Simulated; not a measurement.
# La2ZrO3: the cost of one run

Computed with an electronic-structure code (DFT PBE, scalar-relativistic, plane waves, PAW, unless a step's input says otherwise).

## (1) The system as given

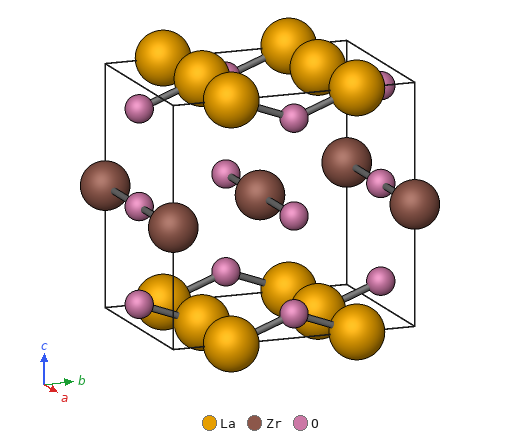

The starting structure, seen slightly off an axis (lanthanum amber, zirconium brown, oxygen pink). Atoms on the faces are drawn again on the opposite ones. The cell drawn here is the conventional one.

Structure file:

```cif
data_structure
_symmetry_space_group_name_H-M 'P 1'
_symmetry_Int_Tables_number 1
_cell_length_a 4.2612
_cell_length_b 4.2612
_cell_length_c 6.7180
_cell_angle_alpha 90.000
_cell_angle_beta 90.000
_cell_angle_gamma 108.932
_cell_volume 115.38
loop_
_atom_site_label
_atom_site_type_symbol
_atom_site_fract_x
_atom_site_fract_y
_atom_site_fract_z
_atom_site_occupancy
La1 La 0.76006 0.23994 0.00000 1
La2 La 0.23994 0.76006 0.00000 1
Zr1 Zr 0.00000 0.00000 0.50000 1
O1 O 0.50000 0.50000 0.09933 1
O2 O 0.50000 0.50000 0.90067 1
O3 O 0.50000 0.50000 0.50000 1
```

Recipe of the guess: random cell by space group and Wyckoff sites (Cmmm, No. 65). The dimensions are guesses.

## (2) A first look at the guess

Contents of input.yaml:

```yaml
crystal:
  lattice:
    - [2.47653309, -3.46759366, 0.0]
    - [2.47653309, 3.46759366, 0.0]
    - [0.0, 0.0, 6.71798162]
  atoms:
    - { symbol: La, position: [0.76005953, 0.23994047, 0.0] }
    - { symbol: La, position: [0.23994047, 0.76005953, 0.0] }
    - { symbol: Zr, position: [0.0, 0.0, 0.5] }
    - { symbol: O, position: [0.5, 0.5, 0.09932848] }
    - { symbol: O, position: [0.5, 0.5, 0.90067152] }
    - { symbol: O, position: [0.5, 0.5, 0.5] }
basis:
  ecutwfc: 420
kpoints:
  mp_grid: { grid: [4, 4, 4] }
hamiltonian:
  xc: pbe
scf:
  occupations: { method: gaussian, width: 0.1 }
  lower_state_search: "off"
output:
  forces: true
  stress: true
  eigenvalues: true
```

Launch:

```
dft run input.yaml --threads 1 --pin off --max-ram 2560MiB --backend cpu --events-out ev --progress --plain --runs-dir out
```

What time and memory should one allow on 1 thread of Arm Neoverse V1, shared host?

About 7.8 s, with a peak of 0.4 GiB.
